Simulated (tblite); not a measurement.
Geometry relaxation of C$_{7}$H$_{6}$OSi

- system: C$_{7}$H$_{6}$OSi, SMILES C#CC1=CC=C(C=O)[SiH2]1
- method: GFN2-xTB geometry optimisation, gas phase (tblite 0.8.0)

It belongs to a series of runs on one base structure; here: H replaced by ethynyl.

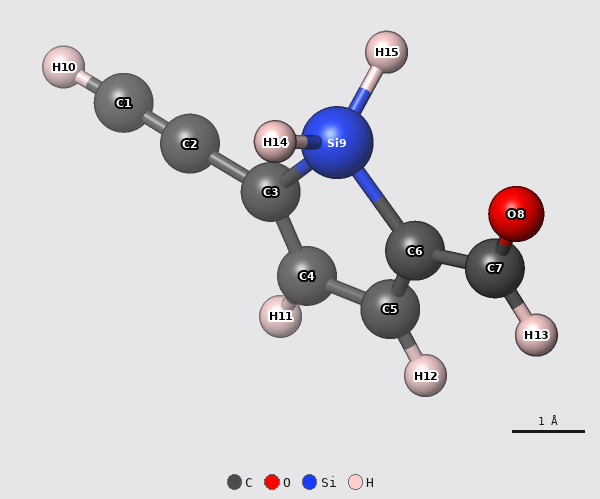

Figure 1. The structure as given in the input (ball-and-stick view, seen at a tilt; atoms are numbered from 1 in the order of the input).

## Input file
```
{"job": {"kind": "relax", "xc": "GFN2-xTB", "basis": "xTB"}, "charge": 0, "multiplicity": 1}
C     -3.106600    -0.336000    -1.888600
C     -2.169100    -0.158500    -1.184700
C     -1.042900     0.039200    -0.328600
C     -1.013400     0.827600     0.757700
C      0.274000     0.844400     1.455100
C      1.222800     0.086400     0.869500
C      2.601000    -0.052800     1.357800
O      3.444200    -0.752100     0.813200
Si     0.615700    -0.794200    -0.654100
H     -3.964400    -0.484000    -2.514600
H     -1.857500     1.390200     1.136000
H      0.409000     1.438000     2.344000
H      2.835700     0.516500     2.284400
H      1.232700    -0.299100    -1.917400
H      0.514300    -2.257600    -0.494200
```

The first line tells a small driver script what to run in tblite; the rest is the geometry in Å.

Launched with:
```bash
OMP_NUM_THREADS=1 python <driver script> task.json out
```

## What the program printed
```
step      E/eV     max force
  0    -644.75241    3.057
  1    -644.65256    6.428
  2    -644.86688    0.580
  3    -644.87535    0.514
  4    -644.88124    0.278
  5    -644.88730    0.192
  6    -644.88982    0.181
  7    -644.89103    0.063
  8    -644.89165    0.065
  9    -644.89252    0.100
 10    -644.89322    0.093
 11    -644.89370    0.065
 12    -644.89401    0.051
 13    -644.89434    0.057
 14    -644.89472    0.061
 15    -644.89506    0.065
 16    -644.89534    0.057
 17    -644.89565    0.056
 18    -644.89600    0.061
 19    -644.89633    0.051
 20    -644.89662    0.039
 21    -644.89692    0.048
 22    -644.89728    0.063
 23    -644.89761    0.057
 24    -644.89779    0.036
 25    -644.89789    0.027
 26    -644.89799    0.033
 27    -644.89812    0.043
 28    -644.89824    0.034
 29    -644.89832    0.016
 30    -644.89836    0.018
 31    -644.89841    0.025
 32    -644.89846    0.024
 33    -644.89852    0.020
 34    -644.89856    0.017
 35    -644.89859    0.012
 36    -644.89861    0.014
 37    -644.89863    0.011
 38    -644.89865    0.012
 39    -644.89868    0.017
 40    -644.89874    0.026
 41    -644.89882    0.032
 42    -644.89890    0.023
 43    -644.89894    0.007
```

## Trajectory as extended XYZ (Å, eV, eV/Å), 15 of the 44 frames kept, from step=0 to step=43
```
15
Properties=species:S:1:pos:R:3:forces:R:3 step=0 energy=-644.75241
C    -3.1066   -0.3360   -1.8886   -2.1930  -0.3820  -1.6000
C    -2.1691   -0.1585   -1.1847    2.2070   0.6160   2.0230
C    -1.0429    0.0392   -0.3286   -1.4030  -0.2970  -1.2800
C    -1.0134    0.8276    0.7577    0.4600   0.1660   0.7280
C     0.2740    0.8444    1.4551   -0.8220   0.0080  -0.5660
C     1.2228    0.0864    0.8695    1.6620   0.0350   0.8480
C     2.6010   -0.0528    1.3578   -0.1360  -0.4180  -0.4660
O     3.4442   -0.7521    0.8132   -0.7690   0.6490   0.4630
Si    0.6157   -0.7942   -0.6541    0.3350  -0.4380  -0.7710
H    -3.9644   -0.4840   -2.5146    0.6780   0.0810   0.4250
H    -1.8575    1.3902    1.1360    0.0900  -0.0200  -0.0610
H     0.4090    1.4380    2.3440    0.0350   0.0200   0.0640
H     2.8357    0.5165    2.2844    0.0220  -0.0780  -0.1520
H     1.2327   -0.2991   -1.9174   -0.2160  -0.2250   0.4300
H     0.5143   -2.2576   -0.4942    0.0510   0.2820  -0.0860
15
Properties=species:S:1:pos:R:3:forces:R:3 step=3 energy=-644.87535
C    -3.1151   -0.3366   -1.8935    0.0010   0.0240   0.0350
C    -2.1677   -0.1507   -1.1709   -0.1140   0.1670   0.2210
C    -1.0614    0.0395   -0.3426   -0.1220  -0.1130  -0.3150
C    -1.0061    0.8227    0.7626    0.0190  -0.0050   0.1320
C     0.2658    0.8423    1.4434   -0.1200   0.0250  -0.0960
C     1.2450    0.0885    0.8826    0.2080  -0.0650  -0.0040
C     2.5942   -0.0521    1.3606    0.2070  -0.2200  -0.1320
O     3.4363   -0.7457    0.8166   -0.3660   0.2950   0.2070
Si    0.6246   -0.8001   -0.6655    0.0530   0.0270   0.0310
H    -3.9541   -0.4835   -2.5095    0.0970  -0.0160   0.0120
H    -1.8536    1.3896    1.1349    0.1590  -0.0570  -0.0350
H     0.4081    1.4362    2.3415   -0.0560  -0.0770  -0.1280
H     2.8364    0.5143    2.2801    0.0520   0.0320   0.0500
H     1.2273   -0.3055   -1.9074   -0.0560  -0.1070   0.0970
H     0.5158   -2.2508   -0.4974    0.0370   0.0900  -0.0760
15
Properties=species:S:1:pos:R:3:forces:R:3 step=6 energy=-644.88982
C    -3.1161   -0.3344   -1.8908   -0.0090   0.0180   0.0210
C    -2.1838   -0.1360   -1.1544   -0.0550   0.0510   0.0430
C    -1.0642    0.0384   -0.3539    0.0670  -0.0040   0.0510
C    -1.0038    0.8124    0.7601    0.0200   0.0160  -0.0190
C     0.2642    0.8394    1.4329    0.0150  -0.0230   0.0130
C     1.2510    0.0874    0.8826   -0.0310   0.0040   0.0000
C     2.5941   -0.0516    1.3669   -0.0660   0.1000   0.0600
O     3.4278   -0.7388    0.8205    0.1480  -0.0950  -0.0410
Si    0.6284   -0.7973   -0.6612   -0.0520  -0.0180   0.0030
H    -3.9462   -0.4852   -2.5092   -0.0860  -0.0260  -0.0820
H    -1.8413    1.3860    1.1331    0.0230  -0.0160   0.0040
H     0.4024    1.4296    2.3300   -0.0400   0.0030  -0.0280
H     2.8407    0.5169    2.2842    0.0140   0.0390   0.0740
H     1.2230   -0.3153   -1.9001    0.0300  -0.0260  -0.0590
H     0.5194   -2.2433   -0.5049    0.0220  -0.0230  -0.0410
15
Properties=species:S:1:pos:R:3:forces:R:3 step=9 energy=-644.89252
C    -3.1202   -0.3321   -1.8895   -0.0450   0.0100  -0.0080
C    -2.1934   -0.1275   -1.1466   -0.0120  -0.0110  -0.0240
C    -1.0634    0.0377   -0.3536   -0.0870  -0.0050  -0.0340
C    -1.0005    0.8118    0.7584   -0.0070   0.0180   0.0160
C     0.2651    0.8367    1.4318    0.0160   0.0120   0.0210
C     1.2523    0.0865    0.8827    0.0520  -0.0260  -0.0100
C     2.5964   -0.0481    1.3700    0.0520  -0.0320  -0.0070
O     3.4322   -0.7387    0.8242   -0.0110   0.0610   0.0780
Si    0.6261   -0.7987   -0.6621    0.0200  -0.0020  -0.0320
H    -3.9495   -0.4875   -2.5147    0.0290   0.0110   0.0270
H    -1.8367    1.3839    1.1333   -0.0090   0.0090   0.0110
H     0.3970    1.4294    2.3259   -0.0030   0.0260   0.0310
H     2.8427    0.5207    2.2913   -0.0130  -0.0080  -0.0230
H     1.2247   -0.3214   -1.9038    0.0070  -0.0280  -0.0170
H     0.5227   -2.2449   -0.5115    0.0120  -0.0360  -0.0280
15
Properties=species:S:1:pos:R:3:forces:R:3 step=12 energy=-644.89401
C    -3.1274   -0.3289   -1.8886   -0.0030   0.0110   0.0130
C    -2.2011   -0.1237   -1.1451    0.0230  -0.0210  -0.0120
C    -1.0692    0.0376   -0.3537    0.0210   0.0010  -0.0060
C    -0.9986    0.8130    0.7580   -0.0160  -0.0230   0.0080
C     0.2680    0.8353    1.4327    0.0000   0.0030  -0.0330
C     1.2561    0.0844    0.8820   -0.0240   0.0110  -0.0050
C     2.6005   -0.0465    1.3731   -0.0270  -0.0090   0.0120
O     3.4400   -0.7353    0.8335    0.0440   0.0100   0.0240
Si    0.6250   -0.8004   -0.6659   -0.0100   0.0090   0.0190
H    -3.9517   -0.4880   -2.5174   -0.0160   0.0120   0.0050
H    -1.8352    1.3839    1.1353    0.0110   0.0120   0.0100
H     0.3933    1.4324    2.3267    0.0250  -0.0190  -0.0100
H     2.8421    0.5232    2.2945   -0.0220   0.0100  -0.0100
H     1.2273   -0.3287   -1.9097   -0.0110  -0.0240   0.0080
H     0.5266   -2.2503   -0.5197    0.0070   0.0190  -0.0250
15
Properties=species:S:1:pos:R:3:forces:R:3 step=15 energy=-644.89506
C    -3.1333   -0.3249   -1.8859    0.0110   0.0030   0.0090
C    -2.2023   -0.1253   -1.1470    0.0140  -0.0080  -0.0010
C    -1.0711    0.0377   -0.3551    0.0310  -0.0030   0.0240
C    -1.0001    0.8104    0.7588    0.0170   0.0130  -0.0110
C     0.2694    0.8358    1.4294   -0.0060  -0.0240   0.0010
C     1.2570    0.0831    0.8800    0.0000  -0.0100   0.0000
C     2.6003   -0.0476    1.3764    0.0040   0.0390  -0.0010
O     3.4504   -0.7298    0.8455   -0.0090  -0.0190  -0.0100
Si    0.6233   -0.8003   -0.6663   -0.0060  -0.0140  -0.0110
H    -3.9550   -0.4858   -2.5172   -0.0270   0.0130   0.0030
H    -1.8326    1.3860    1.1385    0.0020  -0.0080  -0.0010
H     0.3955    1.4309    2.3254    0.0210  -0.0220  -0.0320
H     2.8370    0.5266    2.2948   -0.0400   0.0310   0.0400
H     1.2269   -0.3379   -1.9120   -0.0080  -0.0020  -0.0020
H     0.5303   -2.2510   -0.5296   -0.0050   0.0090  -0.0070
15
Properties=species:S:1:pos:R:3:forces:R:3 step=18 energy=-644.89600
C    -3.1377   -0.3207   -1.8825    0.0010  -0.0050  -0.0080
C    -2.2010   -0.1279   -1.1485   -0.0070   0.0070   0.0050
C    -1.0700    0.0367   -0.3547   -0.0380  -0.0160  -0.0300
C    -0.9992    0.8099    0.7583    0.0080   0.0060  -0.0070
C     0.2706    0.8323    1.4260    0.0200  -0.0140   0.0080
C     1.2585    0.0801    0.8774    0.0250  -0.0160  -0.0140
C     2.6012   -0.0436    1.3793    0.0060   0.0000   0.0040
O     3.4572   -0.7256    0.8566   -0.0460   0.0330   0.0240
Si    0.6216   -0.8018   -0.6679    0.0300  -0.0050  -0.0130
H    -3.9607   -0.4812   -2.5151    0.0260   0.0230   0.0440
H    -1.8297    1.3865    1.1411   -0.0010  -0.0140  -0.0140
H     0.4012    1.4265    2.3201    0.0150   0.0110   0.0160
H     2.8257    0.5344    2.3004   -0.0230   0.0060  -0.0050
H     1.2251   -0.3466   -1.9149    0.0000   0.0220  -0.0230
H     0.5328   -2.2511   -0.5400   -0.0160  -0.0380   0.0110
15
Properties=species:S:1:pos:R:3:forces:R:3 step=22 energy=-644.89728
C    -3.1413   -0.3161   -1.8784    0.0150   0.0000   0.0070
C    -2.2007   -0.1294   -1.1486   -0.0040   0.0150   0.0190
C    -1.0696    0.0323   -0.3571    0.0610  -0.0010   0.0170
C    -0.9954    0.8080    0.7549    0.0030  -0.0300   0.0000
C     0.2749    0.8260    1.4222   -0.0160   0.0280  -0.0130
C     1.2620    0.0746    0.8713   -0.0340   0.0140   0.0030
C     2.5990   -0.0369    1.3862   -0.0230  -0.0100   0.0060
O     3.4632   -0.7156    0.8756    0.0610  -0.0090   0.0080
Si    0.6244   -0.8072   -0.6738   -0.0100  -0.0210  -0.0130
H    -3.9675   -0.4696   -2.5047   -0.0410   0.0040  -0.0150
H    -1.8253    1.3835    1.1406    0.0040  -0.0110  -0.0220
H     0.4127    1.4218    2.3153   -0.0110  -0.0080  -0.0060
H     2.8049    0.5475    2.3075    0.0060   0.0020  -0.0040
H     1.2227   -0.3521   -1.9246   -0.0040   0.0200  -0.0010
H     0.5318   -2.2591   -0.5509   -0.0090   0.0070   0.0140
15
Properties=species:S:1:pos:R:3:forces:R:3 step=25 energy=-644.89789
C    -3.1421   -0.3140   -1.8762   -0.0050   0.0020   0.0010
C    -2.2012   -0.1281   -1.1462    0.0020  -0.0040  -0.0060
C    -1.0657    0.0292   -0.3589   -0.0090  -0.0010  -0.0050
C    -0.9933    0.8041    0.7534    0.0000   0.0020  -0.0030
C     0.2763    0.8256    1.4192    0.0080  -0.0100  -0.0070
C     1.2619    0.0724    0.8680    0.0160  -0.0140   0.0020
C     2.5968   -0.0357    1.3898    0.0250   0.0050  -0.0080
O     3.4703   -0.7094    0.8877    0.0130  -0.0060   0.0070
Si    0.6261   -0.8117   -0.6781   -0.0030   0.0070   0.0040
H    -3.9733   -0.4625   -2.4989   -0.0030   0.0090   0.0110
H    -1.8229    1.3804    1.1372   -0.0140  -0.0070  -0.0160
H     0.4170    1.4191    2.3131   -0.0200   0.0000  -0.0090
H     2.7950    0.5538    2.3097   -0.0010  -0.0020   0.0030
H     1.2210   -0.3520   -1.9299   -0.0060   0.0080   0.0140
H     0.5298   -2.2634   -0.5543   -0.0030   0.0120   0.0110
15
Properties=species:S:1:pos:R:3:forces:R:3 step=28 energy=-644.89824
C    -3.1429   -0.3128   -1.8750   -0.0160   0.0050  -0.0020
C    -2.2010   -0.1280   -1.1459    0.0000  -0.0100  -0.0140
C    -1.0642    0.0276   -0.3603   -0.0270  -0.0060  -0.0190
C    -0.9923    0.8020    0.7518    0.0000   0.0050  -0.0110
C     0.2778    0.8241    1.4164    0.0020  -0.0170   0.0050
C     1.2640    0.0696    0.8671    0.0200   0.0040  -0.0040
C     2.5997   -0.0348    1.3901    0.0060  -0.0110   0.0100
O     3.4769   -0.7082    0.8939   -0.0170   0.0150   0.0060
Si    0.6261   -0.8127   -0.6791    0.0110   0.0110   0.0120
H    -3.9774   -0.4576   -2.4947    0.0070   0.0080   0.0150
H    -1.8244    1.3774    1.1322    0.0040  -0.0040   0.0000
H     0.4148    1.4179    2.3104   -0.0010   0.0060   0.0000
H     2.7913    0.5560    2.3110    0.0100  -0.0010  -0.0050
H     1.2192   -0.3495   -1.9295    0.0030   0.0060  -0.0010
H     0.5280   -2.2629   -0.5527   -0.0010  -0.0100   0.0070
15
Properties=species:S:1:pos:R:3:forces:R:3 step=31 energy=-644.89841
C    -3.1452   -0.3110   -1.8737   -0.0080   0.0060   0.0040
C    -2.2011   -0.1293   -1.1474    0.0010  -0.0040  -0.0060
C    -1.0645    0.0258   -0.3623    0.0190  -0.0040   0.0020
C    -0.9913    0.8008    0.7495    0.0010  -0.0070  -0.0050
C     0.2787    0.8214    1.4150   -0.0090   0.0050  -0.0010
C     1.2665    0.0685    0.8658   -0.0110   0.0080   0.0050
C     2.6007   -0.0343    1.3924   -0.0080   0.0060   0.0060
O     3.4807   -0.7057    0.8994    0.0040  -0.0060  -0.0060
Si    0.6273   -0.8133   -0.6795    0.0030  -0.0080  -0.0040
H    -3.9809   -0.4533   -2.4908   -0.0230   0.0010  -0.0100
H    -1.8240    1.3753    1.1298    0.0090   0.0010   0.0040
H     0.4148    1.4170    2.3082    0.0000  -0.0040  -0.0030
H     2.7884    0.5585    2.3123    0.0120   0.0030   0.0090
H     1.2185   -0.3484   -1.9304    0.0040   0.0020   0.0020
H     0.5271   -2.2641   -0.5526    0.0040   0.0040   0.0040
15
Properties=species:S:1:pos:R:3:forces:R:3 step=34 energy=-644.89856
C    -3.1493   -0.3087   -1.8725   -0.0030   0.0030   0.0030
C    -2.2008   -0.1314   -1.1502    0.0010   0.0000  -0.0010
C    -1.0635    0.0233   -0.3650    0.0020   0.0000  -0.0030
C    -0.9906    0.7989    0.7464   -0.0040  -0.0080   0.0050
C     0.2780    0.8198    1.4140    0.0050   0.0130  -0.0080
C     1.2678    0.0690    0.8660   -0.0050  -0.0110   0.0060
C     2.6015   -0.0339    1.3948    0.0030   0.0140  -0.0090
O     3.4824   -0.7044    0.9020   -0.0070  -0.0060  -0.0020
Si    0.6293   -0.8141   -0.6794    0.0030  -0.0030  -0.0040
H    -3.9865   -0.4497   -2.4888   -0.0030   0.0040   0.0050
H    -1.8225    1.3735    1.1281   -0.0030   0.0020  -0.0040
H     0.4135    1.4163    2.3065   -0.0050  -0.0010   0.0060
H     2.7901    0.5599    2.3141   -0.0010  -0.0020   0.0050
H     1.2189   -0.3462   -1.9299    0.0080  -0.0040   0.0010
H     0.5271   -2.2644   -0.5504    0.0090   0.0000   0.0010
15
Properties=species:S:1:pos:R:3:forces:R:3 step=37 energy=-644.89863
C    -3.1510   -0.3074   -1.8717    0.0010   0.0020   0.0030
C    -2.2006   -0.1322   -1.1514    0.0010   0.0010   0.0020
C    -1.0629    0.0224   -0.3663   -0.0040   0.0000  -0.0010
C    -0.9908    0.7974    0.7457    0.0000   0.0040  -0.0010
C     0.2781    0.8206    1.4129   -0.0020  -0.0040   0.0030
C     1.2677    0.0683    0.8667    0.0030   0.0050  -0.0020
C     2.6020   -0.0326    1.3948   -0.0020  -0.0080   0.0010
O     3.4822   -0.7046    0.9024   -0.0050   0.0030  -0.0020
Si    0.6304   -0.8146   -0.6796    0.0010   0.0030   0.0030
H    -3.9889   -0.4480   -2.4875    0.0030   0.0050   0.0090
H    -1.8223    1.3729    1.1269   -0.0050  -0.0030  -0.0050
H     0.4122    1.4160    2.3064   -0.0030   0.0020  -0.0010
H     2.7910    0.5601    2.3151   -0.0040   0.0000  -0.0070
H     1.2202   -0.3457   -1.9295    0.0090  -0.0050   0.0000
H     0.5282   -2.2646   -0.5492    0.0090  -0.0040  -0.0020
15
Properties=species:S:1:pos:R:3:forces:R:3 step=40 energy=-644.89874
C    -3.1543   -0.3041   -1.8688    0.0070   0.0010   0.0040
C    -2.2000   -0.1334   -1.1529    0.0000   0.0040   0.0080
C    -1.0622    0.0205   -0.3684    0.0230  -0.0020   0.0120
C    -0.9908    0.7955    0.7438    0.0040   0.0090  -0.0090
C     0.2780    0.8204    1.4114   -0.0150  -0.0110   0.0110
C     1.2680    0.0677    0.8666   -0.0110   0.0150  -0.0070
C     2.6016   -0.0313    1.3958   -0.0110  -0.0080   0.0050
O     3.4821   -0.7033    0.9048    0.0180  -0.0080  -0.0090
Si    0.6326   -0.8157   -0.6801   -0.0020  -0.0080  -0.0050
H    -3.9936   -0.4423   -2.4821   -0.0160   0.0010  -0.0070
H    -1.8229    1.3710    1.1237   -0.0050  -0.0030  -0.0020
H     0.4106    1.4154    2.3056   -0.0020   0.0020  -0.0080
H     2.7889    0.5618    2.3158    0.0000   0.0050   0.0000
H     1.2248   -0.3475   -1.9300    0.0020  -0.0070   0.0100
H     0.5329   -2.2667   -0.5495    0.0080   0.0120  -0.0030
15
Properties=species:S:1:pos:R:3:forces:R:3 step=43 energy=-644.89894
C    -3.1599   -0.2978   -1.8631    0.0010  -0.0040  -0.0040
C    -2.1985   -0.1351   -1.1549   -0.0010   0.0020   0.0040
C    -1.0589    0.0167   -0.3723    0.0070  -0.0020   0.0000
C    -0.9911    0.7931    0.7392    0.0000   0.0010  -0.0040
C     0.2753    0.8193    1.4103   -0.0040  -0.0020   0.0040
C     1.2674    0.0689    0.8665   -0.0050   0.0000  -0.0010
C     2.6004   -0.0312    1.3969   -0.0010   0.0050  -0.0040
O     3.4811   -0.7029    0.9053    0.0060  -0.0040   0.0010
Si    0.6371   -0.8175   -0.6805    0.0020  -0.0030  -0.0030
H    -4.0035   -0.4316   -2.4718   -0.0060   0.0010  -0.0020
H    -1.8260    1.3666    1.1159   -0.0020   0.0000   0.0010
H     0.4044    1.4154    2.3040    0.0040   0.0030   0.0020
H     2.7879    0.5636    2.3158    0.0030  -0.0010   0.0030
H     1.2356   -0.3510   -1.9278   -0.0030  -0.0030   0.0050
H     0.5444   -2.2685   -0.5478    0.0000   0.0070  -0.0020
```

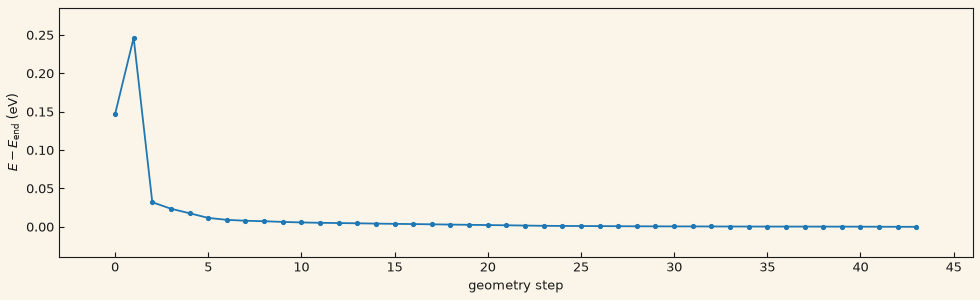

Figure 2. Progress of the relaxation, step by step (steps are counted from 0).

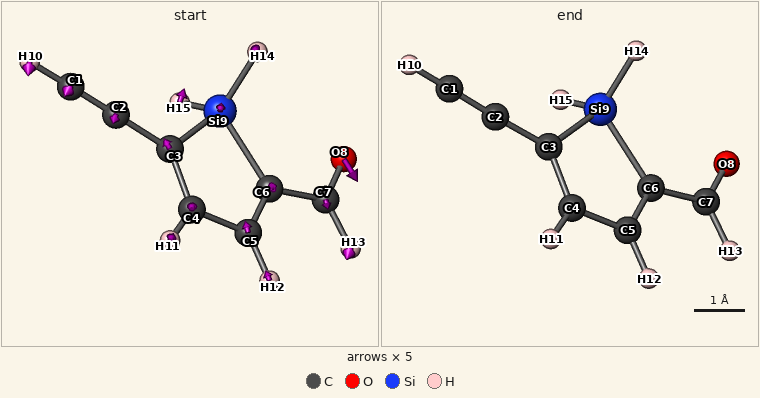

Figure 3. Before (left) and after (right) the relaxation, at one scale (ball-and-stick view, seen at a tilt). The pink arrows give the displacements, magnified 5 times. After 43 geometry steps the energy has fallen by 0.147 eV. The largest force component goes from 2.2 to 0.007 eV/Å. O8 moves most after the best rigid fit: 0.11 Å. Largest moves by element: O 0.11 Å, H 0.08 Å, C 0.07 Å, Si 0.04 Å. Distances before and after: C2–C3 1.428 → 1.391 Å, C4–C5 1.464 → 1.433 Å, C6–C7 1.469 → 1.438 Å, Si9–H14 1.491 → 1.460 Å. Among the angles that change: C2–C3–Si9 122.0° → 126.0°, C7–C6–Si9 122.2° → 125.3°, C5–C6–Si9 113.1° → 110.1°. (Atoms are counted from 1 in the order of the input.)

## Summary

- outcome: converged
- total energy: −644.8989 eV
- hardware: 1 CPU thread, shared host
- peak memory: 0.18 GiB

The GFN2-xTB geometry optimisation behind this (15 atoms in its input) took 0.25 s on one thread of Arm Neoverse V2. The machine was shared with other jobs, which can slow a run.
